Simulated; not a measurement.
# RbGe2: a trial structure relaxed

Where does RbGe2 go from the start given, random cell with space group Pccm (No. 49)?

Program: an electronic-structure code. Level of theory: DFT PBE, scalar-relativistic, plane waves, PAW. These are calculated values, not measurements.

1 further run of the same task is left out (it didn't finish).

### 1 The starting structure

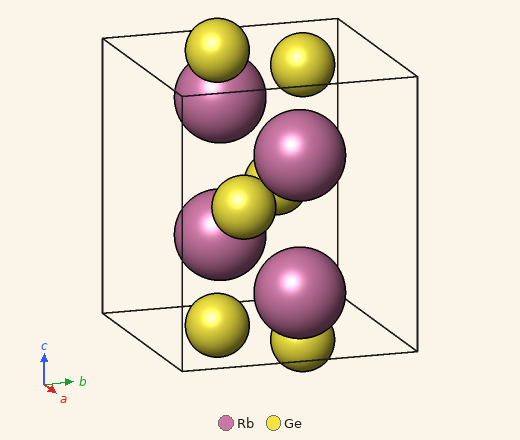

The starting structure, seen slightly off an axis (rubidium pink, germanium yellow). Atoms on the faces are drawn again on the opposite ones.

Structure file:

```cif
data_structure
_symmetry_space_group_name_H-M 'Pccm'
_symmetry_Int_Tables_number 49
_cell_length_a 5.3751
_cell_length_b 5.3976
_cell_length_c 6.1647
_cell_angle_alpha 90.000
_cell_angle_beta 90.000
_cell_angle_gamma 90.000
_cell_volume 178.86
loop_
_atom_site_label
_atom_site_type_symbol
_atom_site_symmetry_multiplicity
_atom_site_Wyckoff_symbol
_atom_site_fract_x
_atom_site_fract_y
_atom_site_fract_z
_atom_site_occupancy
Rb1 Rb 2 g 0.00000 0.50000 0.75000 1
Ge1 Ge 4 q 0.33333 0.37503 0.00000 1
```

### 2 Coarse relaxation

input.yaml reads:

```yaml
crystal:
  lattice:
    - [5.3751255794, 0.0, 0.0]
    - [0.0, 5.3975736941, 0.0]
    - [0.0, 0.0, 6.164749477]
  atoms:
    - { symbol: Rb, position: [0.0, 0.5, 0.75] }
    - { symbol: Rb, position: [0.0, 0.5, 0.25] }
    - { symbol: Ge, position: [0.3333333333, 0.3750344724, 0.0] }
    - { symbol: Ge, position: [0.6666666667, 0.6249655276, 0.0] }
    - { symbol: Ge, position: [0.3333333333, 0.6249655276, 0.5] }
    - { symbol: Ge, position: [0.6666666667, 0.3750344724, 0.5] }
basis:
  ecutwfc: 420
kpoints:
  mp_grid: { grid: [4, 4, 4] }
hamiltonian:
  xc: pbe
scf:
  occupations: { method: gaussian, width: 0.1 }
  lower_state_search: "off"
output:
  forces: true
  stress: true
  eigenvalues: true
relax:
  adjacent_minimum: "off"
  f_tol: 0.04
  max_steps: 70
  cell: { stress_tol: 0.4 }
```

Started as:

```
> dft run input.yaml --threads 1 --pin off --max-ram 2560MiB --backend cpu --events-out ev --progress --plain --runs-dir out
```

Output:

```text
Warning: RAYON_NUM_THREADS=1 ignored (pool sized by the plan → 1); use --threads N
Engine: dft, aarch64-unknown-linux-gnu
Pseudopotentials: kind: paw
Pseudopotential: Rb, paw, valence charge 9, recommended cutoff 420 eV (normal), Rb.paw
Pseudopotential: Ge, paw, valence charge 14, recommended cutoff 420 eV (normal), Ge.paw
Functional definition: PBE
  parameter kappa = 0.804
  parameter beta = 0.06672455060314922
  exchange = pbe_x(kappa = kappa, mu = beta*pi^2/3)
  correlation = pbe_c(beta = beta)
Crystal: 6 atoms, lattice volume = 178.856 Å³
Basis set: ecut = 420 eV, 3519 PW (Γ), exchange–correlation on 72×80×90 points (8 copies of the dense FFT grid, shifted against one another)
Bands: 45, of which v1, the nominal top of the filled ones, is band 37 counted from 1 (36 counted from 0)
Symmetry: 8 space group operations
Space group: Pccm (ITA 49), of the structure as read, at distance tolerance 5.6e-5 Å
k-points: 27 of 64
Non-local potential: Rb, projectors of the file, l = 0: 3, l = 1: 2, l = 2: 2
Non-local potential: Ge, projectors of the file, l = 0: 2, l = 1: 2, l = 2: 3, l = 3: 1
PAW form: soft (Blöchl's): semilocal exchange-correlation on the pseudo side does not see the compensation charge
PAW one-centre angular grid: Rb, 110 points (default); XC on 64 Gauss nodes
PAW one-centre angular grid: Ge, 590 points (default); XC on 64 Gauss nodes
Initial density: superposition of atomic densities (neutral atoms: chi_scale 0, normalization atom), corrected by the library's trained network
Initial wavefunctions: pseudopotential atomic-orbital guess
Functional: x = pbe(κ = 0.804, μ = 0.2195149727645171), c = pbe(β = 0.06672455060314922)
SCF iter   1: F=—  HF=-23700.167664 eV  |F-HF|=—  |Δ(HF+E_count)|=         —  Δρ=3.75e-3  dr2=2.83e-2  ethr=1.77e-3  ⟨swp⟩=8.6  Hψ=5338  notcnv=0
preconditioner: auto → LDOS  [insulator: Δε(μ)=0.142 eV  Ē_g=19.708 eV  σ=0.100 eV  W_gap=0.56  n_scr=40 (ndim 8)  ℏωp=23.2 eV  f_vac=0.217  D(μ)=1.44/eV (n_scr^D=6)  ε∞_Penn≈2.4  β→1.0]
SCF iter   2: F=—  HF=-23700.167763 eV  |F-HF|=—  |Δ(HF+E_count)|=   9.91e-5  Δρ=1.79e-3  dr2=1.10e-2  ethr=3.82e-5  ⟨swp⟩=2.0  Hψ=2594  notcnv=0  defer=39
SCF iter   3: F=—  HF=-23700.164396 eV  |F-HF|=—  |Δ(HF+E_count)|=   3.37e-3  Δρ=4.67e-4  dr2=7.62e-4  ethr=1.48e-5  ⟨swp⟩=2.0  Hψ=2127  notcnv=0  defer=39
SCF iter   4: F=—  HF=-23700.164314 eV  |F-HF|=—  |Δ(HF+E_count)|=   8.22e-5  Δρ=1.03e-4  dr2=2.41e-5  ethr=1.03e-6  ⟨swp⟩=3.0  Hψ=2184  notcnv=0  defer=39
SCF iter   5: F=—  HF=-23700.164342 eV  |F-HF|=—  |Δ(HF+E_count)|=   2.80e-5  Δρ=3.24e-5  dr2=2.81e-6  ethr=3.25e-8  ⟨swp⟩=2.0  Hψ=2117  notcnv=0  defer=39
SCF iter   6: F=—  HF=-23700.164343 eV  |F-HF|=—  |Δ(HF+E_count)|=   1.35e-6  Δρ=1.01e-5  dr2=1.74e-7  ethr=3.79e-9  ⟨swp⟩=2.0  Hψ=2117  notcnv=0  defer=39
SCF iter   7: F=-23700.164343 eV  HF=-23700.164343 eV  |F-HF|=4.19e-9  |Δ(HF+E_count)|=   2.44e-8  Δρ=3.22e-6  dr2=1.44e-8  ethr=1.35e-10  ⟨swp⟩=10.1  Hψ=5549  notcnv=0
SCF 1 converged in 7 iterations: F = -23700.164343 eV  dr2 = 1.44e-8
relax step   1: F+E_penalty+E_count = -23700.16434301 eV  Δ(F+E_penalty+E_count) = +0.000e0 eV  max|allowed force component| = 5.240e0 eV/Å  Δτ_max = 0.0000 Å  P = +26.074 GPa  Ω = 178.856 Å³  (7 SCF iters, dr2 threshold 1.00e-7 eV, accepted)
Crystal: 6 atoms, lattice volume = 195.096 Å³
Basis set: ecut = 420 eV, 3809 PW (Γ), exchange–correlation on 72×80×90 points (8 copies of the dense FFT grid, shifted against one another)
Initial density: handed on by an earlier stage of this run
Initial wavefunctions: those handed on with the density
iter 1 solved again at ethr=1.22e-4 eV; its pass at ethr=3.10e-3 eV (dr2=9.01e-2 eV) is discarded
SCF iter   1: F=—  HF=-23706.243580 eV  |F-HF|=—  |Δ(HF+E_count)|=         —  Δρ=8.91e-3  dr2=8.98e-2  ethr=1.22e-4  ⟨swp⟩=1.0  Hψ=6736  notcnv=0
preconditioner: auto → LDOS  [insulator: Δε(μ)=0.102 eV  Ē_g=19.506 eV  σ=0.100 eV  W_gap=0.53  n_scr=40 (ndim 8)  ℏωp=22.2 eV  f_vac=0.213  D(μ)=1.72/eV (n_scr^D=6)  ε∞_Penn≈2.3  β→1.0]
SCF iter   2: F=—  HF=-23706.239435 eV  |F-HF|=—  |Δ(HF+E_count)|=   4.14e-3  Δρ=2.20e-3  dr2=9.26e-3  ethr=1.21e-4  ⟨swp⟩=2.0  Hψ=2426  notcnv=0
SCF iter   3: F=—  HF=-23706.236987 eV  |F-HF|=—  |Δ(HF+E_count)|=   2.45e-3  Δρ=6.37e-4  dr2=1.09e-3  ethr=1.25e-5  ⟨swp⟩=2.0  Hψ=2219  notcnv=0
SCF iter   4: F=—  HF=-23706.236580 eV  |F-HF|=—  |Δ(HF+E_count)|=   4.07e-4  Δρ=1.54e-4  dr2=3.23e-5  ethr=1.47e-6  ⟨swp⟩=2.0  Hψ=2162  notcnv=0
SCF iter   5: F=—  HF=-23706.236555 eV  |F-HF|=—  |Δ(HF+E_count)|=   2.50e-5  Δρ=4.25e-5  dr2=5.00e-6  ethr=4.36e-8  ⟨swp⟩=2.0  Hψ=2163  notcnv=0
SCF iter   6: F=-23706.236555 eV  HF=-23706.236555 eV  |F-HF|=3.84e-7  |Δ(HF+E_count)|=   3.01e-7  Δρ=1.31e-5  dr2=3.13e-7  ethr=8.11e-10  ⟨swp⟩=4.3  Hψ=6087  notcnv=0
SCF 2 converged in 6 iterations: F = -23706.236555 eV  dr2 = 3.13e-7
relax step   2: F+E_penalty+E_count = -23706.23655508 eV  Δ(F+E_penalty+E_count) = -6.072e0 eV  max|allowed force component| = 2.887e0 eV/Å  Δτ_max = 0.1766 Å  P = +13.973 GPa  Ω = 195.096 Å³  energy of the carried Pulay correction = -1.533e-3 eV  (6 SCF iters, dr2 threshold 6.00e-7 eV, accepted)
Crystal: 6 atoms, lattice volume = 206.542 Å³
Basis set: ecut = 420 eV, 4057 PW (Γ), exchange–correlation on 72×80×90 points (8 copies of the dense FFT grid, shifted against one another)
iter 1 solved again at ethr=1.13e-4 eV; its pass at ethr=3.10e-3 eV (dr2=8.39e-2 eV) is discarded
SCF iter   1: F=—  HF=-23709.533799 eV  |F-HF|=—  |Δ(HF+E_count)|=         —  Δρ=8.46e-3  dr2=8.37e-2  ethr=1.13e-4  ⟨swp⟩=1.1  Hψ=6743  notcnv=0
preconditioner: auto → LDOS  [metal: Δε(μ)=0.020 eV  Ē_g=9.630 eV  σ=0.100 eV  W_gap=0.11  n_scr=40 (ndim 8)  ℏωp=14.2 eV  f_vac=0.186  D(μ)=1.89/eV (n_scr^D=6)  β→1.0]
SCF iter   2: F=—  HF=-23709.534450 eV  |F-HF|=—  |Δ(HF+E_count)|=   6.51e-4  Δρ=2.14e-3  dr2=1.06e-2  ethr=1.13e-4  ⟨swp⟩=2.0  Hψ=2310  notcnv=0
SCF iter   3: F=—  HF=-23709.531727 eV  |F-HF|=—  |Δ(HF+E_count)|=   2.72e-3  Δρ=7.41e-4  dr2=1.79e-3  ethr=1.44e-5  ⟨swp⟩=2.0  Hψ=2215  notcnv=0
SCF iter   4: F=—  HF=-23709.531140 eV  |F-HF|=—  |Δ(HF+E_count)|=   5.86e-4  Δρ=1.28e-4  dr2=3.17e-5  ethr=2.42e-6  ⟨swp⟩=2.0  Hψ=2161  notcnv=0
SCF iter   5: F=—  HF=-23709.531251 eV  |F-HF|=—  |Δ(HF+E_count)|=   1.11e-4  Δρ=3.84e-5  dr2=2.99e-6  ethr=4.29e-8  ⟨swp⟩=2.0  Hψ=2165  notcnv=0
SCF iter   6: F=-23709.531250 eV  HF=-23709.531250 eV  |F-HF|=2.44e-7  |Δ(HF+E_count)|=   1.26e-6  Δρ=1.18e-5  dr2=1.78e-7  ethr=8.11e-10  ⟨swp⟩=7.2  Hψ=5691  notcnv=0
SCF 3 converged in 6 iterations: F = -23709.531250 eV  dr2 = 1.78e-7
relax step   3: F+E_penalty+E_count = -23709.53125042 eV  Δ(F+E_penalty+E_count) = -3.295e0 eV  max|allowed force component| = 1.691e0 eV/Å  Δτ_max = 0.1947 Å  P = +6.658 GPa  Ω = 206.542 Å³  energy of the carried Pulay correction = -2.536e-3 eV  (6 SCF iters, dr2 threshold 6.00e-7 eV, accepted)
[... from here on, the SCF cycles and remarks between the steps are left out ...]
relax step   4: F+E_penalty+E_count = -23711.12495931 eV  Δ(F+E_penalty+E_count) = -1.594e0 eV  max|allowed force component| = 8.095e-1 eV/Å  Δτ_max = 0.1932 Å  P = +2.389 GPa  Ω = 212.817 Å³  energy of the carried Pulay correction = -3.062e-3 eV  (6 SCF iters, dr2 threshold 6.00e-7 eV, accepted)
relax step   5: F+E_penalty+E_count = -23711.91510289 eV  Δ(F+E_penalty+E_count) = -7.901e-1 eV  max|allowed force component| = 4.864e-1 eV/Å  Δτ_max = 0.1947 Å  P = +0.055 GPa  Ω = 206.243 Å³  energy of the carried Pulay correction = -2.511e-3 eV  (8 SCF iters, dr2 threshold 6.00e-7 eV, accepted)
relax step   6: F+E_penalty+E_count = -23712.56453272 eV  Δ(F+E_penalty+E_count) = -6.494e-1 eV  max|allowed force component| = 4.379e-1 eV/Å  Δτ_max = 0.1920 Å  P = -0.015 GPa  Ω = 194.962 Å³  energy of the carried Pulay correction = -1.521e-3 eV  (7 SCF iters, dr2 threshold 6.00e-7 eV, accepted)
relax step   7: F+E_penalty+E_count = -23712.57496237 eV  Δ(F+E_penalty+E_count) = -1.043e-2 eV  max|allowed force component| = 1.487e0 eV/Å  Δτ_max = 0.1965 Å  P = +2.374 GPa  Ω = 187.447 Å³  energy of the carried Pulay correction = -8.278e-4 eV  (6 SCF iters, dr2 threshold 6.00e-7 eV, accepted)
relax step   8: F+E_penalty+E_count = -23712.87218582 eV  Δ(F+E_penalty+E_count) = -2.972e-1 eV  max|allowed force component| = 2.173e-1 eV/Å  Δτ_max = 0.0991 Å  P = +0.544 GPa  Ω = 193.533 Å³  energy of the carried Pulay correction = -1.391e-3 eV  (6 SCF iters, dr2 threshold 6.00e-7 eV, accepted)
relax step   9: F+E_penalty+E_count = -23712.88711449 eV  Δ(F+E_penalty+E_count) = -1.493e-2 eV  max|allowed force component| = 6.635e-2 eV/Å  Δτ_max = 0.0161 Å  P = +0.069 GPa  Ω = 196.929 Å³  energy of the carried Pulay correction = -1.698e-3 eV  (5 SCF iters, dr2 threshold 6.00e-7 eV, accepted)
relax step  10: F+E_penalty+E_count = -23712.88695326 eV  Δ(F+E_penalty+E_count) = +1.612e-4 eV  max|allowed force component| = 1.742e-2 eV/Å  Δτ_max = 0.0143 Å  P = -0.162 GPa  Ω = 198.272 Å³  energy of the carried Pulay correction = -1.817e-3 eV  (5 SCF iters, dr2 threshold 2.75e-7 eV, accepted)
Basis set: ecut = 420 eV, 3881 PW (Γ), exchange–correlation on 90×72×90 points (8 copies of the dense FFT grid, shifted against one another)
Initial wavefunctions: pseudopotential atomic-orbital guess (no wavefunctions were taken with the density)
iter 1 solved again at ethr=1.52e-6 eV; its pass at ethr=3.10e-3 eV (dr2=1.13e-3 eV) is discarded
SCF iter   1: F=—  HF=-23712.732196 eV  |F-HF|=—  |Δ(HF+E_count)|=         —  Δρ=2.59e-3  dr2=8.60e-4  ethr=1.52e-6  ⟨swp⟩=3.0  Hψ=7826  notcnv=0
preconditioner: auto → LDOS  [metal: Δε(μ)=0.020 eV  Ē_g=9.941 eV  σ=0.100 eV  W_gap=0.11  n_scr=38 (ndim 8)  ℏωp=14.4 eV  f_vac=0.127  D(μ)=3.36/eV (n_scr^D=18)  β→1.0]
SCF iter   2: F=—  HF=-23712.902394 eV  |F-HF|=—  |Δ(HF+E_count)|=   1.70e-1  Δρ=3.47e-4  dr2=6.21e-4  ethr=1.16e-6  ⟨swp⟩=2.4  Hψ=2393  notcnv=0
SCF iter   3: F=—  HF=-23712.900679 eV  |F-HF|=—  |Δ(HF+E_count)|=   1.72e-3  Δρ=2.18e-4  dr2=7.24e-5  ethr=8.39e-7  ⟨swp⟩=2.0  Hψ=2162  notcnv=0
SCF iter   4: F=—  HF=-23712.902196 eV  |F-HF|=—  |Δ(HF+E_count)|=   1.52e-3  Δρ=7.82e-5  dr2=1.83e-5  ethr=9.78e-8  ⟨swp⟩=2.0  Hψ=2157  notcnv=0
SCF iter   5: F=—  HF=-23712.902223 eV  |F-HF|=—  |Δ(HF+E_count)|=   2.72e-5  Δρ=1.75e-5  dr2=7.41e-7  ethr=2.47e-8  ⟨swp⟩=2.0  Hψ=2163  notcnv=0
SCF iter   6: F=—  HF=-23712.902221 eV  |F-HF|=—  |Δ(HF+E_count)|=   1.79e-6  Δρ=4.50e-6  dr2=7.49e-8  ethr=1.00e-9  ⟨swp⟩=2.0  Hψ=2166  notcnv=0
SCF iter   7: F=—  HF=-23712.902221 eV  |F-HF|=—  |Δ(HF+E_count)|=   3.19e-9  Δρ=1.15e-6  dr2=5.08e-9  ethr=1.01e-10  ⟨swp⟩=2.1  Hψ=2070  notcnv=0
SCF iter   8: F=-23712.902221 eV  HF=-23712.902221 eV  |F-HF|=3.89e-10  |Δ(HF+E_count)|=   7.39e-9  Δρ=2.41e-7  dr2=8.26e-11  ethr=5.19e-12  ⟨swp⟩=5.9  Hψ=4121  notcnv=0
SCF 11 converged in 8 iterations: F = -23712.902221 eV  dr2 = 8.26e-11
relax step  11: F+E_penalty+E_count = -23712.90222102 eV  Δ(F+E_penalty+E_count) = -1.527e-2 eV  max|allowed force component| = 1.742e-2 eV/Å  Δτ_max = 0.0000 Å  P = -0.011 GPa  Ω = 198.272 Å³  stress off target by 1.77e-1 GPa  SCF on the basis re-selected at this cell (its energy is not comparable with the rows above)  (8 SCF iters)
basis re-selected at this cell: Δ(F+E_penalty+E_count) = -1.527e-2 eV, ΔP = +0.151 GPa vs the last step (what re-selecting the basis moved, of the pressure what is left beyond the Pulay correction that the steps carried, after the strain that the cell walked since its last selection, with what the two solves' SCF thresholds leave and, on support functions, any second-order correction that the steps lacked; it is no measure of the basis error at this ecutwfc). The dense FFT grid was sized anew with the basis: this SCF ran on 45×36×45 points, the steps before it on 36×40×45, so part of this shift can come from that change (see relax.cell in the input reference). This SCF's stress stands 1.77e-1 GPa from its target on what of the cell is left free (relax.cell.stress_tol is 4.00e-1 GPa) and its largest allowed force component is 1.74e-2 eV/Å (relax.f_tol is 4.00e-2 eV/Å): within both
SCF converged after 8 iterations
Free energy (F): -23712.902221 eV
Harris-Foulkes:  -23712.902221 eV  (|F-HF|=3.89e-10)
Internal energy: -23712.884694 eV  (E = F + TS)
E sigma→0 (E₀):  -23712.893458 eV
Entropy (-TS):   -0.017527 eV (-2.921 meV/atom)
Fermi energy:    5.797769 eV
--- Per-component energies (eV) ---
  E_band       = -875.988418
  E_kinetic    = 824.726680
  E_local      = -12908.527150  (includes V_loc(G=0)·N_el)
  E_nonlocal   = 2009.263508
  E_hartree    = 5516.077542
  E_xc         = -561.012174
  E_vxc        = -528.539519  (∫ρ·V_xc dr)
  E_paw        = -13304.165289  (= ΣΔE_a)
  E_vpaw       = -1305.068681  (= ΣTr[D̂ρ^β])
  E_aug_tail   = 0.001209  (compensation charges beyond the density's cutoff)
  E_ewald      = -5289.249021
  E_smearing   = -0.017527  (= −TS)
  E_closure    = -0.000000  (closes the sum)
  Σ components = -23712.902221   (vs F -23712.902221, Δ=0.00e0)
--- Forces (eV/Å), atoms counted from 1 ---
  atom   1  Rb     0.00000000     0.00000000     0.00000000
  atom   2  Rb    -0.00000000     0.00000000    -0.00000000
  atom   3  Ge    -0.01742087     0.01673986     0.00000000
  atom   4  Ge     0.01742087    -0.01673986    -0.00000000
  atom   5  Ge    -0.01742087    -0.01673986    -0.00000000
  atom   6  Ge     0.01742087     0.01673986     0.00000000
  max |Σ_I F_I| component: 3.47e-18 eV/Å
--- Stress (GPa, compression-positive) ---
        0.020908       0.000000      -0.000000
        0.000000      -0.177144       0.000000
       -0.000000       0.000000       0.122366
  P = ⅓ Tr σ = -0.0113 GPa (-0.113 kbar)
--- Band table (eV; the first three rows and the last of 27) ---
  k-point 0: bands = ["-22.4813", "-22.2029", "-18.6244", "-18.6131", "-18.5060", "-18.4845", "-18.4796", "-18.4772", "-18.4628", "-18.4538", "-18.4489", "-18.4371", "-18.4367", "-18.4266", "-18.4226", "-18.4125", "-18.3686", "-18.3589", "-18.3462", "-18.3454", "-18.2744", "-18.2604", "-7.6844", "-6.5933", "-6.5228", "-6.2710", "-6.1489", "-5.6196", "-4.5858", "-2.7359", "0.5587", "2.1099", "2.2031", "2.4721", "3.5626", "3.8120", "4.6445", "6.4814", "6.4858", "6.9963", "9.2018", "9.2637", "9.4315", "9.5907", "9.6092"]
  k-point 1: bands = ["-22.4422", "-22.2454", "-18.6226", "-18.6146", "-18.5028", "-18.4877", "-18.4792", "-18.4775", "-18.4577", "-18.4514", "-18.4433", "-18.4396", "-18.4347", "-18.4321", "-18.4247", "-18.4175", "-18.3672", "-18.3603", "-18.3461", "-18.3455", "-18.2727", "-18.2628", "-7.4249", "-6.5482", "-6.4710", "-6.3204", "-6.2068", "-5.9829", "-4.3854", "-3.1394", "0.7429", "2.0177", "2.2761", "3.0382", "3.2888", "3.9278", "4.5219", "6.7981", "7.1994", "7.3513", "7.6066", "8.6574", "8.7954", "9.9237", "9.9782"]
  k-point 2: bands = ["-22.3455", "-22.3455", "-18.6183", "-18.6183", "-18.4953", "-18.4953", "-18.4784", "-18.4784", "-18.4455", "-18.4455", "-18.4451", "-18.4451", "-18.4300", "-18.4300", "-18.4297", "-18.4297", "-18.3638", "-18.3638", "-18.3458", "-18.3458", "-18.2681", "-18.2681", "-6.7511", "-6.7511", "-6.4365", "-6.4365", "-6.3419", "-6.3419", "-3.8505", "-3.8505", "1.2720", "1.2720", "2.7259", "2.7259", "4.2200", "4.2200", "5.0364", "5.0364", "7.6871", "7.6871", "7.7908", "7.7908", "9.2937", "9.2937", "10.8589"]
  k-point 26: bands = ["-22.3442", "-22.3442", "-18.4603", "-18.4603", "-18.4425", "-18.4425", "-18.4382", "-18.4382", "-18.4376", "-18.4376", "-18.4367", "-18.4367", "-18.4333", "-18.4333", "-18.4257", "-18.4257", "-18.4231", "-18.4231", "-18.4171", "-18.4171", "-18.4072", "-18.4072", "-6.7318", "-6.7318", "-6.4794", "-6.4794", "-6.3959", "-6.3959", "-2.4702", "-2.4702", "-2.2681", "-2.2681", "5.0953", "5.0953", "5.1370", "5.1370", "6.4080", "6.4080", "6.4620", "6.4620", "9.2259", "9.2259", "9.6054", "9.6054", "10.6282"]
--- Relaxed structure (10 steps of the walk, 10 accepted, 1 SCFs on fresh bases) ---
  F+E_penalty+E_count = -23712.90222102 eV   max|allowed force component| = 1.742e-2 eV/Å   (the final SCF, on the basis selected at the relaxed cell)
  cell:  # Å, volume = 198.2722 Å³
    - [6.106929368623439, 0.0, 0.0]
    - [0.0, 5.082102277010146, 0.0]
    - [0.0, 0.0, 6.388449133310682]
  atoms:
    - { symbol: Rb, position: [-1.506081318778927e-18, 0.5, 0.7500000000000001] }
    - { symbol: Rb, position: [-1.506081318778927e-18, 0.5, 0.25000000000000006] }
    - { symbol: Ge, position: [0.501034478812769, 0.24741617121790707, 8.461106628110857e-36] }
    - { symbol: Ge, position: [0.49896552118723086, 0.752583828782093, 8.461106628110857e-36] }
    - { symbol: Ge, position: [0.501034478812769, 0.752583828782093, 0.5000000000000001] }
    - { symbol: Ge, position: [0.4989655211872308, 0.24741617121790707, 0.5000000000000001] }
```

Run time: 2.9 min. Hardware: 1 thread of Arm Neoverse V1, shared host; peak memory 0.51 GiB.

Step by step:

| step | energy from step 1 (eV/cell) | largest force component (eV/Å) | pressure (GPa) | volume (Å³) |
| --- | --- | --- | --- | --- |
| 1 | 0.0000 | 5.2400 | 26.07 | 178.86 |
| 2 | -6.0722 | 2.8872 | 13.97 | 195.10 |
| 3 | -9.3669 | 1.6910 | 6.66 | 206.54 |
| 4 | -10.9606 | 0.8095 | 2.39 | 212.82 |
| 5 | -11.7508 | 0.4864 | 0.05 | 206.24 |
| 6 | -12.4002 | 0.4379 | -0.02 | 194.96 |
| 7 | -12.4106 | 1.4868 | 2.37 | 187.45 |
| 8 | -12.7078 | 0.2173 | 0.54 | 193.53 |
| 9 | -12.7228 | 0.0664 | 0.07 | 196.93 |
| 10 | -12.7226 | 0.0174 | -0.16 | 198.27 |
| 11 | -12.7379 | 0.0174 | -0.01 | 198.27 |

Step 1 is the start. Step 11 repeats the geometry before it on a plane-wave basis chosen anew for that cell, so its energy need not be comparable with the rows above.

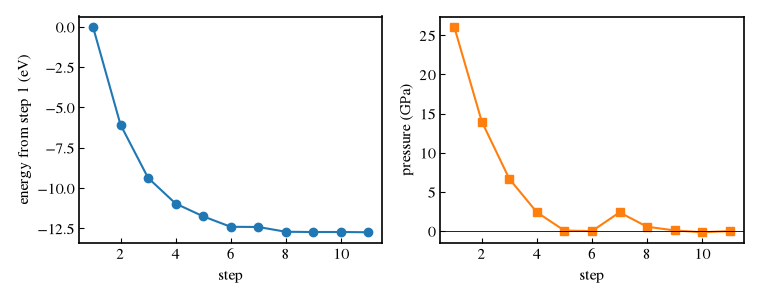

Energy and pressure along the relaxation.

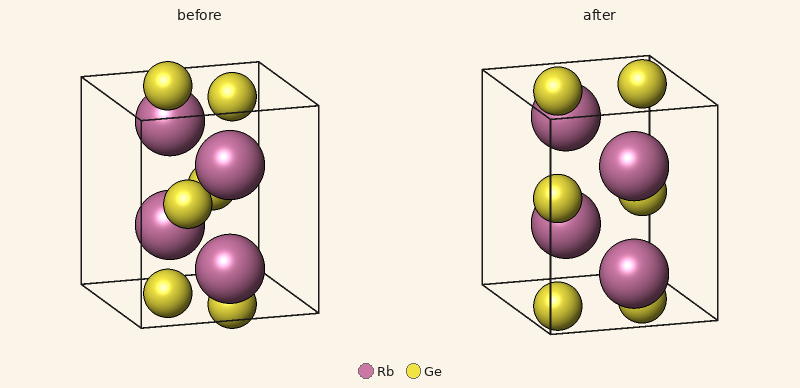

The structure before (left) and after (right) the relaxation, drawn at the same scale.

|  | before | after | change |
| --- | --- | --- | --- |
| a (Å) | 5.375 | 6.107 | +13.6 % |
| b (Å) | 5.398 | 5.082 | -5.8 % |
| c (Å) | 6.165 | 6.388 | +3.6 % |
| volume (Å³/atom) | 29.81 | 33.05 | +10.9 % |
| shortest distance (Å) | 2.243 | 2.515 | +12.1 % |
| space group (0.01 Å) | Pccm | Pccm | same |

The run keeps the 8 symmetry operations of the start, so it could not have lowered the symmetry.

(Continued in part 2 of 2.)
